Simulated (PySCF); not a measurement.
## Electronic structure of S₂ (triplet) in real space

```xyz
2

S     0.0000    0.0000   -0.9445
S     0.0000    0.0000    0.9445
```

Theory: PBE0/def2-TZVP, non-relativistic Hamiltonian with scalar-relativistic core potentials where named, at a bond length of 1.889 Å in PySCF.

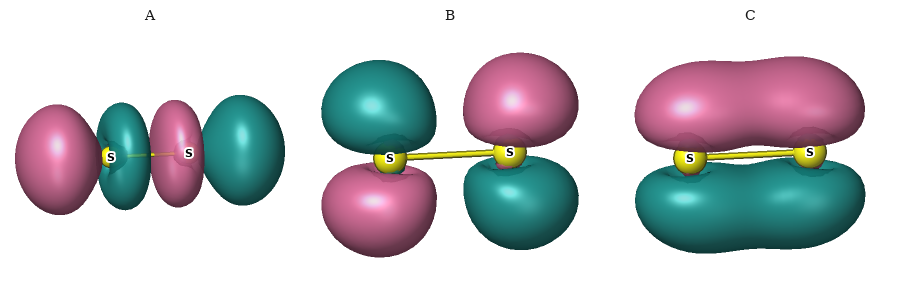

Figure 1. Three frontier α-spin orbitals, each drawn at the value that holds 80 % of its norm (teal and pink are the two phases), in no order; of a degenerate pair one member is drawn.

Q: Label each orbital by symmetry, say whether it is occupied, and order them by energy.

A: Orbital C: πu, occupied in this spin, −10.77 eV; with no node between the nuclei, bonding.
Orbital B: πg, occupied in this spin, −7.06 eV; antibonding, with a node between the atoms.
Orbital A: σu, empty in this spin, −0.04 eV; antibonding, with a node between the atoms.

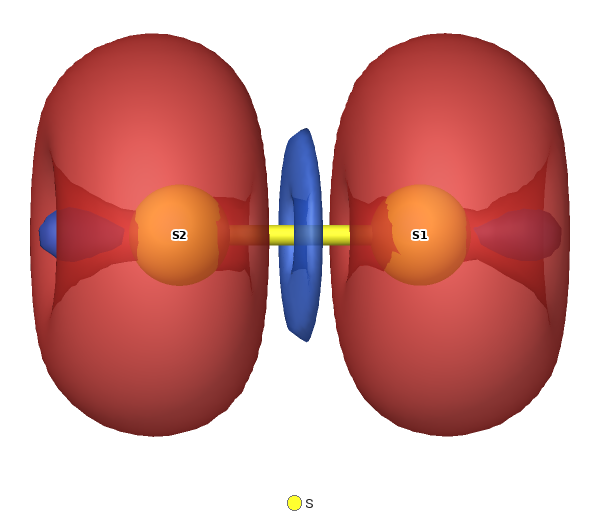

Figure 2. Isosurfaces of the spin density at +0.02 (red) and −0.02 e/Å³ (blue), seen from one side.

Q: Describe the spin distribution.

A: The unpaired spin (2 electrons) lies mostly on S1 (about 1.0) and S2 (about 1.0), in electrons by Hirshfeld's partition.

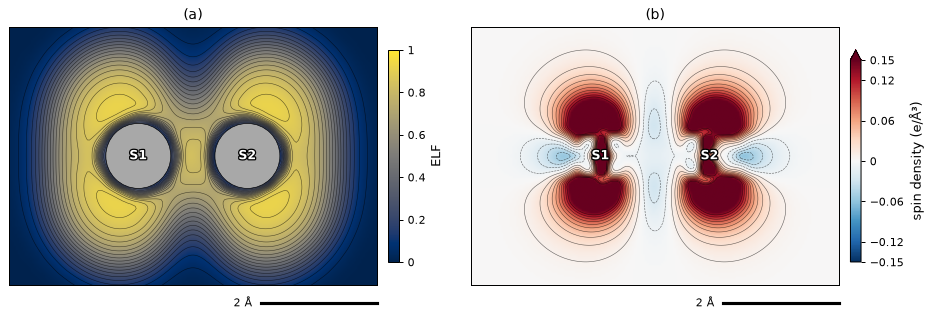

Figure 3. (a) ELF; (b) spin density on a plane that holds the molecular axis. Grey discs cover the atomic cores in the ELF map.

Q: What does the map show?

A:
- The section cuts through S sites.
- S–S (1.89 Å): the ELF peaks at about 0.85 between the atoms: localised, covalent bonding.
- The ELF also peaks beside S1 and S2, away from the bonds: non-bonding electrons, paired or unpaired.
